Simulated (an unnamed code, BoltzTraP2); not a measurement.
# CsKCl2 (invented, CuAu-ordered zincblende type): deformation potentials from strained cells

Wanted: volume and shear deformation potentials of CsKCl2 (invented, CuAu-ordered zincblende type), with elastic constants from the same runs. The cell was relaxed beforehand at this level; its volume lies 1.4 % over that of the starting entry.

Program: the unnamed code. Level of theory: DFT PBE, scalar-relativistic, plane waves, PAW. Results are calculated unless marked as measured.

**1. Starting point**

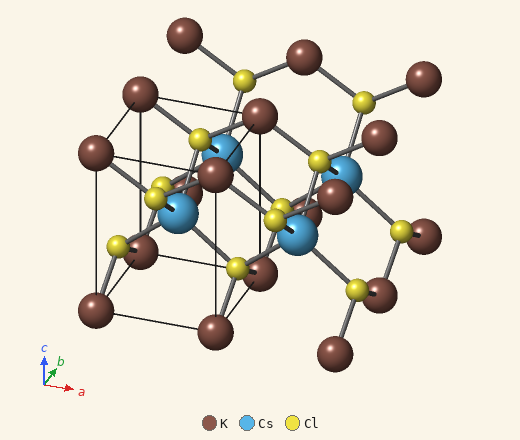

The cell as given, from a free direction (potassium brown, caesium blue, chlorine yellow). 2×2×1 cells are drawn. Some periodic images of atoms are drawn too.

**2. Tight relaxation**

The runs that follow take small differences, which need a base closer to rest than an ordinary relaxation gives.

The input, input.yaml:

```yaml
crystal:
  lattice:
    - [5.2562362826, 0.0, 0.0]
    - [0.0, 5.2562362826, 0.0]
    - [0.0, 0.0, 7.4525417808]
  atoms:
    - { symbol: K, position: [0.0, 0.0, 0.0] }
    - { symbol: Cs, position: [0.5, 0.5, 0.5] }
    - { symbol: Cl, position: [0.0, 0.5, 0.2189647359] }
    - { symbol: Cl, position: [0.5, 0.0, 0.7810352641] }
kpoints:
  mp_grid: { grid: [6, 6, 4] }
hamiltonian:
  xc: pbe
scf:
  occupations: { method: fixed }
output:
  forces: true
  stress: true
  eigenvalues: true
relax:
  adjacent_minimum: "off"
  f_tol: 0.001
  max_steps: 60
  cell: { stress_tol: 0.01 }
```

Command:

```sh
dft run input.yaml --threads 2 --pin off --max-ram 5120MiB --backend cpu --events-out ev --progress --plain --runs-dir out
```

Numbers of over 12 decimals in the logs are rounded to 6 here.

Log:

```text
Engine: dft, x86_64-unknown-linux-gnu
Pseudopotentials: kind: paw
Pseudopotential: K, paw, valence charge 9, recommended cutoff 420 eV (normal), K.paw
Pseudopotential: Cs, paw, valence charge 9, recommended cutoff 420 eV (normal), Cs.paw
Pseudopotential: Cl, paw, valence charge 7, recommended cutoff 420 eV (normal), Cl.paw
Functional definition: PBE
  parameter kappa = 0.804
[...]
F+E_penalty+E_count = -9375.06801728 eV   max|allowed force component| = 4.157e-4 eV/Å   (the final SCF, on the basis selected at the relaxed cell)
  cell:  # Å, volume = 205.5213 Å³
    - [5.254470, 0.0, 0]
    - [0.0, 5.254470, 0.0]
    - [0, 0.0, 7.443875]
  atoms:
    - { symbol: K, position: [0, 0.0, 0] }
    - { symbol: Cs, position: [0.500000, 0.500000, 0.500000] }
    - { symbol: Cl, position: [0, 0.500000, 0.218910] }
    - { symbol: Cl, position: [0.500000, 0.0, 0.781090] }
[key lines of the parts left out:]
SCF converged after 5 iterations
Free energy (F): -9375.068017 eV
Fermi energy:    -0.795105 eV
P = ⅓ Tr σ = 0.0017 GPa (0.017 kbar)
```

The job ended after 16 s (2 threads of Intel Xeon Platinum 8488C (Sapphire Rapids), shared host; peak memory 0.52 GiB).

The steps of the relaxation:

```tsv
step	energy less that of the first step (eV)	largest force component (eV/Å)	pressure (GPa)	volume (Å³)
1	0.0000	0.0008	-0.02	205.90
2	0.0000	0.0001	-0.01	205.76
3	0.0000	0.0004	0.00	205.52
4*	0.0000	0.0004	0.00	205.52
```

Relaxation steps marked * repeat the geometry before them on a plane-wave basis chosen anew for their cell, so energy and pressure can jump there.

The run keeps the 8 symmetry operations that it works with, so distortions that break them were not tested.

```tsv
conventional cell, symmetrised	before	after	change
a (Å)	5.256	5.254	-0.0 %
b (Å)	5.256	5.254	-0.0 %
c (Å)	7.453	7.444	-0.1 %
volume (Å³/atom)	51.47	51.38	-0.2 %
```

The relaxed structure:

```xyz
4
Lattice="5.2545 0.0000 0.0000 0.0000 5.2545 0.0000 0.0000 0.0000 7.4439" Properties=species:S:1:pos:R:3 pbc="T T T"
K     0.0000    0.0000    0.0000
Cs    2.6272    2.6272    3.7219
Cl    0.0000    2.6272    1.6295
Cl    2.6272    0.0000    5.8143
```

Numbers from this step:

```yaml
free_energy: -9375.0680 eV
pressure: 0.001748 GPa
energy_per_atom: -2343.7670 eV
volume_per_atom: 51.38 Å³
vbm_k: -0.5, -0.5, 0
cbm_k: 0, 0, 0
gap_on_the_ground_state_mesh: 4.295 eV
direct_gap_on_the_ground_state_mesh: 4.470 eV
```

The cell shrank by 0.2 % in volume.

**3. Curvature at the band edges**

Central differences along 13 directions give the curvature at each extremum. Two step lengths are used, which the caption names.

The input, input.yaml:

```yaml
crystal:
  lattice:
    - [5.2544701174, 0.0, 0.0]
    - [0.0, 5.2544701174, 0.0]
    - [0.0, 0.0, 7.4438746759]
  atoms:
    - { symbol: K, position: [0.0, 0.0, 0.0] }
    - { symbol: Cs, position: [0.5, 0.5, 0.5] }
    - { symbol: Cl, position: [0.0, 0.5, 0.2189097041] }
    - { symbol: Cl, position: [0.5, 0.0, 0.7810902959] }
kpoints:
  mp_grid: { grid: [6, 6, 4] }
hamiltonian:
  xc: pbe
scf:
  occupations: { method: gaussian, width: 0.01 }
  n_extra_bands: 10
output:
  eigenvalues: true
  eigenstates:
    kpoints:
      - [0.0, 0.0, 0.0]
      - [0.006690199, 0.0, 0.0]
      - [0.0, 0.006690199, 0.0]
      - [0.0, 0.0, 0.009477836]
      - [0.004730685, 0.004730685, 0.0]
      - [0.004730685, -0.004730685, 0.0]
      - [0.004730685, 0.0, 0.006701842]
      - [0.004730685, 0.0, -0.006701842]
      [... 98 more points cut here ...]
checkpoint:
  read: start.run
  write: ck
  compress: false
  write_wavefunctions: false
  write_every: 100000
```

Log:

```text
Warning: checkpoint.read: basis.xc_grid differs: saved 2, current 1 (points along each axis for each point of the dense box; where the key is left out runs that use forces, runs that use the stress, dielectric runs by a finite field, finite-displacement phonons, runs of phonons.displacement_patterns under a GGA or a meta-GGA, phonons by method: dfpt, dielectric runs by the response, runs on support functions, runs on [...]
[...]
--- Band table (eV; the first three rows and the last of 30) ---
  k-point 0: bands = [... 12 lower, -1.1273, -1.0867, -0.9698, -0.9698, 3.4997, 5.2245, 5.7043, 7.3725, ... 6 higher]
  k-point 1: bands = [... 12 lower, -1.1321, -1.1321, -0.9666, -0.9666, 3.7877, 5.2048, 5.6752, 6.8968, ... 6 higher]
  k-point 2: bands = [... 12 lower, -1.1366, -1.1366, -0.9635, -0.9635, 4.3653, 4.7327, 5.9600, 6.1569, ... 6 higher]
  k-point 29: bands = [... 12 lower, -1.1106, -0.9817, -0.9697, -0.9697, 5.2889, 5.3814, 5.3814, 6.5893, ... 6 higher]
[key lines of the parts left out:]
SCF converged after 3 iterations
Free energy (F): -9375.068090 eV
Fermi energy:    1.352305 eV
```

Wall time 16 s (2 threads); peak memory 0.61 GiB.

Numbers from this step:

| Quantity | Value |
| --- | --- |
| free energy | -9375.0681 eV |
| gap | 4.295 eV |
| direct gap on the ground-state mesh | 4.469 eV |
| least direct gap at the extrema | 4.470 eV |

Principal masses from central differences at 0.008 and 0.03 1/Å; none where several bands meet, where no mass tensor could be fitted or where the gap at the point is too small for a parabola. Band extrema:

```tsv
band	point	k1	k2	k3	valleys in the zone	degeneracy	E - E_VBM (eV)	direct gap there (eV)	m1 (m_e)	m2 (m_e)	m3 (m_e)	DOS mass of one valley (m_e)	conductivity mass (m_e)	non-parabolicity (1/eV)
conduction	Γ	0	0	0	1	1	4.295	4.47	0.541	0.541	0.562	0.548	0.548	-
valence	M	-0.5	-0.5	0	1	1	0	6.091	2.39	5.62	5.62	4.22	3.87	-
```

The refined gap is 4.295 eV, within a few meV of the value on the ground-state mesh. Spin–orbit coupling is left out, and with these heavy atoms it can move the edges and change the masses.

**4. Strained cell: uniform, +0.5 %**

Uniform scaling of the cell gives the volume potentials and the stiffness against it.

The cell differs from the one that the last finished run ended in (a 5.254 → 5.281 Å, b 5.254 → 5.281 Å, c 7.444 → 7.481 Å).

The input, input.yaml:

```yaml
crystal:
  lattice:
    - [5.280742468, 0.0, 0.0]
    - [0.0, 5.280742468, 0.0]
    - [0.0, 0.0, 7.4810940493]
  atoms:
    - { symbol: K, position: [0.0, 0.0, 0.0] }
    - { symbol: Cs, position: [0.5, 0.5, 0.5] }
    - { symbol: Cl, position: [0.0, 0.5, 0.2189097041] }
    - { symbol: Cl, position: [0.5, 0.0, 0.7810902959] }
kpoints:
  mp_grid: { grid: [4, 4, 4] }
hamiltonian:
  xc: pbe
scf:
  occupations: { method: gaussian, width: 0.01 }
  n_extra_bands: 7
output:
  forces: true
  stress: true
  eigenvalues: true
  eigenstates: { kpoints: [[0.0, 0.0, 0.0], [0.5, 0.5, 0.0]] }
  write_potential: true
  volumetric_format: npy
relax:
  adjacent_minimum: "off"
  f_tol: 0.002
  max_steps: 30
```

Log:

```text
[...]
--- Relaxed structure (3 steps of the walk, 3 accepted, 0 SCFs on fresh bases) ---
  F+E_penalty+E_count = -9375.06670263 eV   max|allowed force component| = 2.211e-5 eV/Å
  atoms:
    - { symbol: K, position: [0, 0.0, 0.0] }
    - { symbol: Cs, position: [0.500000, 0.500000, 0.500000] }
    - { symbol: Cl, position: [0, 0.500000, 0.219298] }
    - { symbol: Cl, position: [0.500000, 0.0, 0.780702] }
[key lines of the parts left out:]
SCF converged after 4 iterations
Free energy (F): -9375.066703 eV
Fermi energy:    1.271117 eV
P = ⅓ Tr σ = -0.1352 GPa (-1.352 kbar)
```

The job ended after 8.2 s (2 threads; peak memory 0.5 GiB; 16 s of CPU time).

No atom moved by 0.005 Å in the relaxation.

A gap read on the k-mesh alone can miss the band edges.

From the run's Fermi level; bands 1 to 16 are filled. Levels at the listed points:

```tsv
k1	k2	k3	band 14 (eV)	band 15 (eV)	band 16 (eV)	band 17 (eV)	band 18 (eV)	band 19 (eV)
0	0	0	-2.417	-2.306	-2.306	2.139	3.873	4.347
0.5	0.5	0	-2.316	-2.316	-2.139	3.946	4.048	4.048
```

The pressure is -0.14 GPa.

**5. Strained cell: uniform, -0.5 %**

The same strain reversed: the difference of the two runs gives the linear term.

The cell differs from the one that the last finished run ended in (a 5.281 → 5.228 Å, b 5.281 → 5.228 Å, c 7.481 → 7.407 Å).

input.yaml, as its differences from that of step 4:

```diff
@@ -2,5 +2,5 @@
   lattice:
-    - [5.280742468, 0.0, 0.0]
-    - [0.0, 5.280742468, 0.0]
-    - [0.0, 0.0, 7.4810940493]
+    - [5.2281977668, 0.0, 0.0]
+    - [0.0, 5.2281977668, 0.0]
+    - [0.0, 0.0, 7.4066553025]
   atoms:
```

Log:

```text
[...]
Crystal: 4 atoms, lattice volume = 202.454 Å³
Basis set: ecut = 420 eV, 3961 PW (Γ), exchange–correlation on 72×72×100 points (8 copies of the dense FFT grid, shifted against one another)
Bands: 23, of which v1, the nominal top of the filled ones, is band 16 counted from 1 (15 counted from 0)
Symmetry: 8 space group operations
[...]
k-point 17: bands = [... 12 lower, -1.0497, -0.9136, -0.9012, -0.9012, 5.3706, 5.4680, 5.4680, 6.6836, ... 3 higher]
--- Relaxed structure (2 steps of the walk, 2 accepted, 0 SCFs on fresh bases) ---
  F+E_penalty+E_count = -9375.06657836 eV   max|allowed force component| = 1.864e-3 eV/Å
  atoms:
    - { symbol: K, position: [0, 0.0, 0.0] }
    - { symbol: Cs, position: [0.5, 0.5, 0.500000] }
    - { symbol: Cl, position: [0, 0.5, 0.218694] }
    - { symbol: Cl, position: [0.5, 0.0, 0.781306] }
[key lines of the parts left out:]
SCF converged after 4 iterations
Free energy (F): -9375.066578 eV
Fermi energy:    1.436319 eV
P = ⅓ Tr σ = 0.1503 GPa (1.503 kbar)
```

Elapsed: 6.1 s, on 2 threads; peak memory 0.5 GiB.

No atom moved by 0.005 Å in the relaxation.

From the run's Fermi level; bands 1 to 16 are filled. Levels at the listed points:

```tsv
k1	k2	k3	band 14 (eV)	band 15 (eV)	band 16 (eV)	band 17 (eV)	band 18 (eV)	band 19 (eV)
0	0	0	-2.462	-2.339	-2.339	2.157	3.873	4.357
0.5	0.5	0	-2.348	-2.348	-2.157	3.942	4.059	4.059
```

The pressure is 0.15 GPa.

**6. Strained cell: along x, +0.5 %**

A stretch along x gives the potentials and stresses for that axis.

The cell differs from the one that the last finished run ended in (a 5.228 → 5.281 Å, b 5.228 → 5.254 Å, c 7.407 → 7.444 Å).

input.yaml, as its differences from that of step 5:

```diff
@@ -2,5 +2,5 @@
   lattice:
-    - [5.2281977668, 0.0, 0.0]
-    - [0.0, 5.2281977668, 0.0]
-    - [0.0, 0.0, 7.4066553025]
+    - [5.280742468, 0.0, 0.0]
+    - [0.0, 5.2544701174, 0.0]
+    - [0.0, 0.0, 7.4438746759]
   atoms:
```

Log:

```text
[...]
Crystal: 4 atoms, lattice volume = 206.549 Å³
Basis set: ecut = 420 eV, 4073 PW (Γ), exchange–correlation on 72×72×100 points (8 copies of the dense FFT grid, shifted against one another)
Bands: 23, of which v1, the nominal top of the filled ones, is band 16 counted from 1 (15 counted from 0)
Symmetry: 4 space group operations
[...]
--- Relaxed structure (3 steps of the walk, 3 accepted, 0 SCFs on fresh bases) ---
  F+E_penalty+E_count = -9375.06783905 eV   max|allowed force component| = 4.868e-4 eV/Å
  atoms:
    - { symbol: K, position: [0.0, 0.0, -0.000495989] }
    - { symbol: Cs, position: [0.5, 0.500000, 0.499461] }
    - { symbol: Cl, position: [0.0, 0.500000, 0.219465] }
    - { symbol: Cl, position: [0.5, 0.0, 0.781570] }
[key lines of the parts left out:]
SCF converged after 5 iterations
Free energy (F): -9375.067839 eV
Fermi energy:    1.325373 eV
P = ⅓ Tr σ = -0.0453 GPa (-0.453 kbar)
```

Wall time 11 s (2 threads); peak memory 0.53 GiB.

No atom moved by 0.005 Å in the relaxation.

From the run's Fermi level; bands 1 to 16 are filled. Levels at the listed points:

```tsv
k1	k2	k3	band 14 (eV)	band 15 (eV)	band 16 (eV)	band 17 (eV)	band 18 (eV)	band 19 (eV)
0	0	0	-2.432	-2.32	-2.315	2.145	3.876	4.354
0.5	0.5	0	-2.327	-2.325	-2.145	3.945	4.047	4.055
```

**7. Strained cell: along x, -0.5 %**

The same strain reversed: the difference of the two runs gives the linear term.

The cell differs from the one that the last finished run ended in (a 5.281 → 5.228 Å).

input.yaml, as its differences from that of step 6:

```diff
@@ -2,3 +2,3 @@
   lattice:
-    - [5.280742468, 0.0, 0.0]
+    - [5.2281977668, 0.0, 0.0]
     - [0.0, 5.2544701174, 0.0]
```

Log:

```text
[...]
Crystal: 4 atoms, lattice volume = 204.494 Å³
Basis set: ecut = 420 eV, 4021 PW (Γ), exchange–correlation on 72×72×100 points (8 copies of the dense FFT grid, shifted against one another)
Bands: 23, of which v1, the nominal top of the filled ones, is band 16 counted from 1 (15 counted from 0)
Symmetry: 4 space group operations
[...]
--- Relaxed structure (3 steps of the walk, 3 accepted, 0 SCFs on fresh bases) ---
  F+E_penalty+E_count = -9375.06778630 eV   max|allowed force component| = 7.961e-4 eV/Å
  atoms:
    - { symbol: K, position: [0.0, 0, 0.000461532] }
    - { symbol: Cs, position: [0.5, 0.500000, 0.500581] }
    - { symbol: Cl, position: [0.0, 0.500000, 0.218388] }
    - { symbol: Cl, position: [0.5, 0, 0.780570] }
[key lines of the parts left out:]
SCF converged after 5 iterations
Free energy (F): -9375.067786 eV
Fermi energy:    1.380206 eV
P = ⅓ Tr σ = 0.0499 GPa (0.499 kbar)
```

It took 11 s on 2 threads; peak memory 0.52 GiB.

Hardly anything moved in the relaxation; the energy changed by under 0.2 meV an atom.

From the run's Fermi level; bands 1 to 16 are filled. Levels at the listed points:

```tsv
k1	k2	k3	band 14 (eV)	band 15 (eV)	band 16 (eV)	band 17 (eV)	band 18 (eV)	band 19 (eV)
0	0	0	-2.447	-2.33	-2.325	2.151	3.87	4.35
0.5	0.5	0	-2.339	-2.337	-2.151	3.941	4.053	4.061
```

(Continued in part 2 of 2.)

[Launcher and loader lines and one remark on files are left out of these logs.]

[Logs are printed without paths, hosts, clocks, repeated set-up lines and the standing remarks that a program may print on its own settings, such as how far it seeks lower states.]

[Hosts, paths, dates, database ids (printed as entryN), source tags and the programs' standing remarks are cut or masked in the printed files.]
